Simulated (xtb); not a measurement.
**C2H4BClO (SMILES O=CCBCl) at GFN2-xTB**

Aim: the bond dissociation energy of C2H4BClO at GFN2-xTB, from 3 runs. 

The results are computed with xtb 6.7.1.

1 further run of the same task is left out (set aside as unsound or not needed).

## (1) The molecule

C2H4BClO: 9 atoms, total charge 0, spin state singlet. As SMILES, `O=CCBCl`. The coordinates come from a GFN2-xTB relaxation. This is one conformer, not always the lowest. The run starts from this shape.

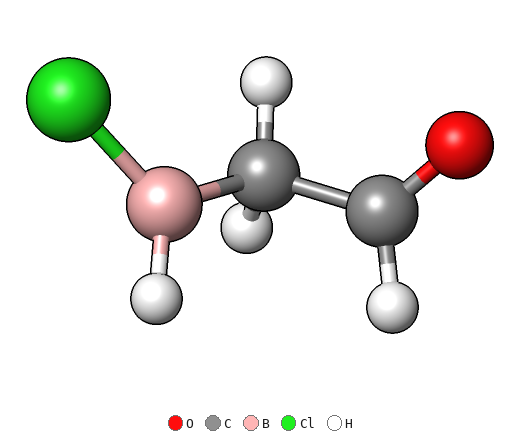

The structure, seen from a chosen angle (oxygen red, carbon grey, boron pink, chlorine green, hydrogen white).

## (2) A structure relaxation at GFN2-xTB

Input file detailed.inp:

```
$chrg 0
$spin 0
$end
```

Input file struc.tmol:

```
$coord
     -4.251071198174      0.438378666391      0.592882674340  o
     -2.352633436114     -0.776034930339      0.392307143472  c
      0.244625046833      0.127802177808      1.084041391392  c
      1.940805421774      0.443915563936     -1.380388242255  b
      3.487943097267      3.170355724762     -1.908869050268  cl
     -2.385363492593     -2.719089126202     -0.380023923662  h
      1.096400200247     -1.339041034649      2.261907684871  h
      0.085642387968      1.863156575314      2.183994276752  h
      2.133670870054     -1.209424719760     -2.845814160119  h
$end
```

On the command line:

```sh
$ xtb struc.tmol -I detailed.inp -o --parallel 1 > run.log 2> xtb.err
```

Log:

```text
* xtb version 6.7.1
[...]
          :  # basis functions                  30          :
[...]
          :  # electrons                        28          :
[...]
          :  Hamiltonian                  GFN2-xTB          :
[...]
          :  net charge                          0          :
          :  unpaired electrons                  0          :
[...]
   *** convergence criteria satisfied after 15 iterations ***
[...]
   *** GEOMETRY OPTIMIZATION CONVERGED AFTER 1 ITERATIONS ***
[...]
   *** convergence criteria satisfied after 3 iterations ***
[...]
         ::                     SUMMARY                     ::
         :::::::::::::::::::::::::::::::::::::::::::::::::::::
         :: total energy             -16.172260000522 Eh    ::
         :: gradient norm              0.000829652230 Eh/a0 ::
         :: HOMO-LUMO gap              3.512231818545 eV    ::
         ::.................................................::
         :: SCC energy               -16.308268234232 Eh    ::
         :: -> isotropic ES            0.047862394018 Eh    ::
         :: -> anisotropic ES          0.001573406760 Eh    ::
         :: -> anisotropic XC          0.001618604241 Eh    ::
         :: -> dispersion             -0.004687540654 Eh    ::
         :: repulsion energy           0.136008233710 Eh    ::
         :: add. restraining           0.000000000000 Eh    ::
         :: total charge              -0.000000000000 e     ::
         :::::::::::::::::::::::::::::::::::::::::::::::::::::
[...]
        14        2.0000           -0.4114767             -11.1969 (HOMO)
        15                         -0.2824046              -7.6846 (LUMO)
[...]
     #   Z          covCN         q      C6AA      α(0)
     1   8 o        0.856    -0.319    20.131     6.016
     2   6 c        2.758     0.215    23.448     7.930
     3   6 c        3.732    -0.170    23.921     6.981
     4   5 b        2.662     0.322    16.886     6.916
     5  17 cl       0.832    -0.167   104.324    15.625
     6   1 h        0.922     0.018     2.764     2.600
     7   1 h        0.924     0.086     1.923     2.168
     8   1 h        0.924     0.079     1.990     2.206
     9   1 h        0.938    -0.063     4.424     3.288
[...]
          | TOTAL ENERGY              -16.172260000522 Eh   |
          | GRADIENT NORM               0.000829652230 Eh/α |
          | HOMO-LUMO GAP               3.512231818545 eV   |
           -------------------------------------------------
[...]
```

Standard error:

```text
normal termination of xtb
```

It took 0.033 s on 1 thread of Intel Xeon 6975P-C (Granite Rapids), shared host.

## (3) C2H3BClO: a geometry optimisation at GFN2-xTB

Input file mol.coord:

```
$coord
     -4.251071198174      0.438378666391      0.592882674340  o
     -2.352633436114     -0.776034930339      0.392307143472  c
      0.244625046833      0.127802177808      1.084041391392  c
      1.940805421774      0.443915563936     -1.380388242255  b
      3.487943097267      3.170355724762     -1.908869050268  cl
     -2.385363492593     -2.719089126202     -0.380023923662  h
      1.096400200247     -1.339041034649      2.261907684871  h
      0.085642387968      1.863156575314      2.183994276752  h
$end
```

On the command line:

```sh
$ xtb mol.coord -o --uhf 1 | tee mol.out
```

Log:

```text
* xtb version 6.7.1
[...]
          :  # basis functions                  29          :
[...]
          :  # electrons                        27          :
[...]
          :  Hamiltonian                  GFN2-xTB          :
[...]
          :  net charge                          0          :
          :  unpaired electrons                  1          :
[...]
   *** convergence criteria satisfied after 14 iterations ***
[...]
   *** GEOMETRY OPTIMIZATION CONVERGED AFTER 6 ITERATIONS ***
[...]
   *** convergence criteria satisfied after 3 iterations ***
[...]
         ::                     SUMMARY                     ::
         :::::::::::::::::::::::::::::::::::::::::::::::::::::
         :: total energy             -15.572435185138 Eh    ::
         :: gradient norm              0.000302453221 Eh/a0 ::
         :: HOMO-LUMO gap              1.300596545716 eV    ::
         ::.................................................::
         :: SCC energy               -15.697587693301 Eh    ::
         :: -> isotropic ES            0.038800663727 Eh    ::
         :: -> anisotropic ES          0.000386331043 Eh    ::
         :: -> anisotropic XC          0.001248482064 Eh    ::
         :: -> dispersion             -0.004345168977 Eh    ::
         :: repulsion energy           0.125152508163 Eh    ::
         :: add. restraining           0.000000000000 Eh    ::
         :: total charge               0.000000000000 e     ::
         :::::::::::::::::::::::::::::::::::::::::::::::::::::
[...]
        14        1.0000           -0.3168473              -8.6219 (HOMO)
        15                         -0.2690512              -7.3213 (LUMO)
[...]
     #   Z          covCN         q      C6AA      α(0)
     1   8 o        0.856    -0.327    20.269     6.036
     2   6 c        2.757     0.214    23.473     7.934
     3   6 c        3.729    -0.162    23.754     6.958
     4   5 b        1.724     0.246    36.973    12.813
     5  17 cl       0.830    -0.145   103.596    15.571
     6   1 h        0.922     0.018     2.761     2.599
     7   1 h        0.924     0.082     1.963     2.191
     8   1 h        0.924     0.074     2.045     2.236
[...]
molecular dipole:
                 x           y           z       tot (Debye)
 q only:        0.866      -0.683      -0.007
   full:        1.043      -0.378       0.189       2.861
molecular quadrupole (traceless):
[...]
          | TOTAL ENERGY              -15.572435185138 Eh   |
          | GRADIENT NORM               0.000302453221 Eh/α |
          | HOMO-LUMO GAP               1.300596545716 eV   |
           -------------------------------------------------
[...]
```

Standard error:

```text
normal termination of xtb
```

Wall time 0.042 s (1 thread of Intel Xeon 6975P-C (Granite Rapids), shared host).

The path in brief:

```csv
step,energy from the first frame kept (eV)
0,0.0000
1,-0.0077
2,-0.0080
3,-0.0093
4,-0.0095
5,-0.0095
```

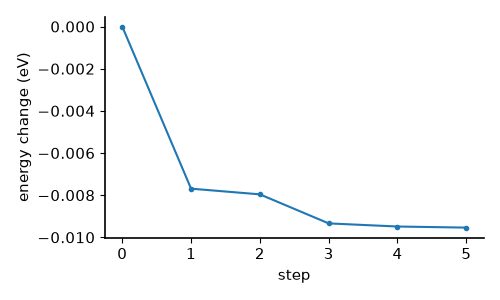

Energy along the run.

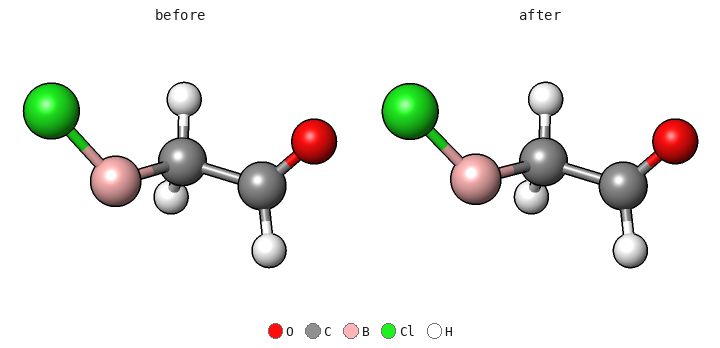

Before and after, at one scale.

After the run. Bond lengths: O1–C2 1.199 Å, C2–C3 1.498 Å, C3–B4 1.594 Å, B4–Cl5 1.667 Å, C2–H6 1.107 Å, C3–H7 1.092 Å, C3–H8 1.095 Å. Angles: O1–C2–C3 125.0°, C2–C3–B4 111.8°, C3–B4–Cl5 122.9°, O1–C2–H6 121.3°, C3–C2–H6 113.7°, C2–C3–H7 107.4°, C2–C3–H8 108.8°, B4–C3–H7 108.0°, B4–C3–H8 111.8°, H7–C3–H8 109.0°.

## (4) The H atom: a single-point energy at GFN2-xTB

Input file .CHRG:

```
0
```

Input file .UHF:

```
1
```

Input file coord:

```
$coord
      2.133670870054     -1.209424719760     -2.845814160119  h
$end
```

On the command line:

```sh
$ xtb coord --gfn2 --sp > run.log
```

Log:

```text
* xtb version 6.7.1
[...]
          :  # basis functions                   1          :
[...]
          :  # electrons                         1          :
[...]
          :  Hamiltonian                  GFN2-xTB          :
[...]
          :  net charge                          0          :
          :  unpaired electrons                  1          :
[...]
   *** convergence criteria satisfied after 3 iterations ***
[...]
         ::                     SUMMARY                     ::
         :::::::::::::::::::::::::::::::::::::::::::::::::::::
         :: total energy              -0.393482763936 Eh    ::
         :: gradient norm              0.000000000000 Eh/a0 ::
         :: HOMO-LUMO gap              0.000000000000 eV    ::
         ::.................................................::
         :: SCC energy                -0.393482763936 Eh    ::
         :: -> isotropic ES            0.000000000000 Eh    ::
         :: -> anisotropic ES          0.000000000000 Eh    ::
         :: -> anisotropic XC          0.000000000000 Eh    ::
         :: -> dispersion              0.000000000000 Eh    ::
         :: repulsion energy           0.000000000000 Eh    ::
         :: add. restraining           0.000000000000 Eh    ::
         :: total charge               0.000000000000 e     ::
         :::::::::::::::::::::::::::::::::::::::::::::::::::::
[...]
         1        1.0000           -0.3934828             -10.7072 (HOMO)
      -------------------------------------------------------------
[...]
     #   Z          covCN         q      C6AA      α(0)
     1   1 h        0.000     0.000     7.620     5.048
 Mol. C6AA /au·bohr⁶  :          7.620475
 Mol. C8AA /au·bohr⁸  :         92.118965
 Mol. α(0) /au        :          5.047619
[...]
molecular dipole:
                 x           y           z       tot (Debye)
 q only:        0.000       0.000       0.000
   full:       -0.000       0.000       0.000       0.000
molecular quadrupole (traceless):
[...]
          | TOTAL ENERGY               -0.393482763936 Eh   |
          | GRADIENT NORM               0.000000000000 Eh/α |
          | HOMO-LUMO GAP              10.707211000000 eV   |
           -------------------------------------------------
[...]
```

Standard error:

```text
normal termination of xtb
```

Wall time 0.025 s (1 thread of Intel Xeon 6975P-C (Granite Rapids), shared host).

## (5) What came out

At GFN2-xTB:

| quantity | value |
| --- | --- |
| run 1, GFN2-xTB: total energy at the end | -16.17226 Eh |
| run 1, GFN2-xTB: dipole moment | 2.96 D |
| run 1, GFN2-xTB: HOMO energy | -11.20 eV |
| run 1, GFN2-xTB: LUMO energy | -7.68 eV |
| run 1, GFN2-xTB: HOMO–LUMO gap | 3.51 eV |
| run 1, GFN2-xTB: dispersion energy | -12.31 kJ/mol |
| run 1, GFN2-xTB: mean polarisability (D4 model) | 53.7 bohr³ |
| C2H3BClO: total energy at the end | -15.57244 Eh |
| C2H3BClO: dipole moment | 2.86 D |
| C2H3BClO: HOMO energy (partly filled) | -8.62 eV |
| C2H3BClO: LUMO energy | -7.32 eV |
| C2H3BClO: dispersion energy | -11.41 kJ/mol |
| C2H3BClO: mean polarisability (D4 model) | 56.3 bohr³ |
| H atom: total energy | -0.39348 Eh |
| H atom: dipole moment | 0.00 D |
| H atom: HOMO energy (partly filled) | -10.71 eV |
| H atom: mean polarisability (D4 model) | 5.0 bohr³ |
| dissociation energy into C2H3BClO and H (relaxed fragments, no zero-point term) | 5.615 eV |

In words: The method runs without spin polarisation, so open shells lack the exchange term that lowers high spin: such energies come out too high. The dissociation energy into C2H3BClO and H (relaxed fragments, no zero-point term) is 5.61 eV (129 kcal/mol). The optimisation (C2H3BClO) took 6 steps and changed the energy by -0.010 eV.
